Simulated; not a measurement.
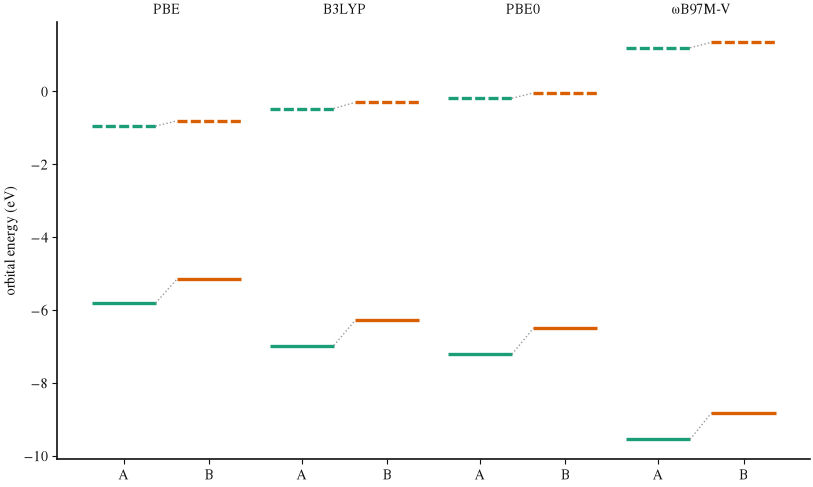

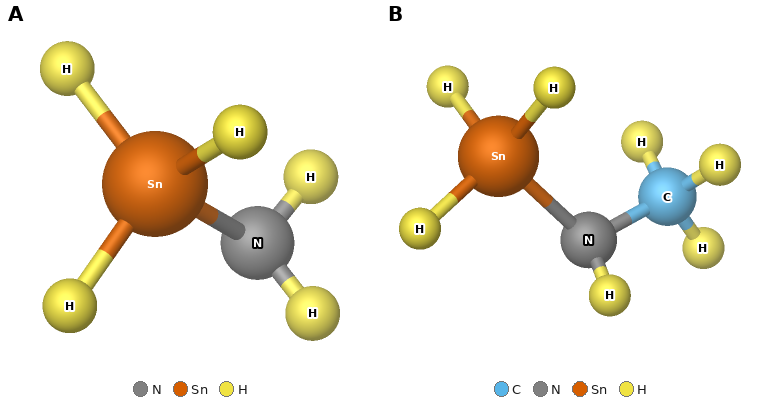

One change: A, SnNH₅ (SMILES [NH2][SnH3]), becomes B, CH₇NSn (SMILES C[NH][SnH3]). H on N is replaced by CH₃. HOMO (solid) and LUMO (dashed) computed in def2-TZVPP at PBE0-D4/def2-TZVP geometries, both minima by their frequencies, gas phase. Empty levels above zero depend strongly on the basis.

Q: What does the change do to HOMO and LUMO?

A: PBE: the HOMO rises by 0.66 eV, the LUMO rises by 0.14 eV, and the separation goes from 4.85 to 4.34 eV. B3LYP: the HOMO rises by 0.69 eV, the LUMO rises by 0.17 eV, and the separation goes from 6.50 to 5.98 eV. PBE0: the HOMO rises by 0.71 eV, the LUMO rises by 0.14 eV, and the separation goes from 7.03 to 6.46 eV. ωB97M-V: the HOMO rises by 0.73 eV, the LUMO rises by 0.15 eV, and the separation goes from 10.75 to 10.17 eV.

Q: Do the functionals agree on the effect?

A: They agree on the direction for both levels; the HOMO shift lies between 0.66 and 0.73 eV and the LUMO shift between 0.14 and 0.17 eV, while the separations themselves differ by up to 5.9 eV between functionals.

Note: core potentials past krypton; spin-orbit coupling is left out, and with Sn it can shift these values.
